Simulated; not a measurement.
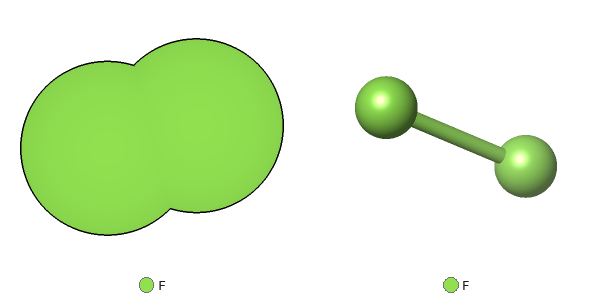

Both panels show the same species.

Computed geometry: PBE0-D4/def2-TZVP optimisation. No frequency run is at hand to confirm it as a minimum.

What is the molecular formula?

Answer. F2, 2 atoms: 2 fluorine.

How many bonds of each kind are drawn?

Answer. 1 F–F. Sticks follow a distance rule.

Which point group does it belong to?

Answer. D∞h.

The PBE0-D4/def2-TZVP relaxation behind this (2 atoms in its input) took 0.3 s on 2 threads of Intel Xeon Platinum 8375C. The host was shared, and the program was a development build.
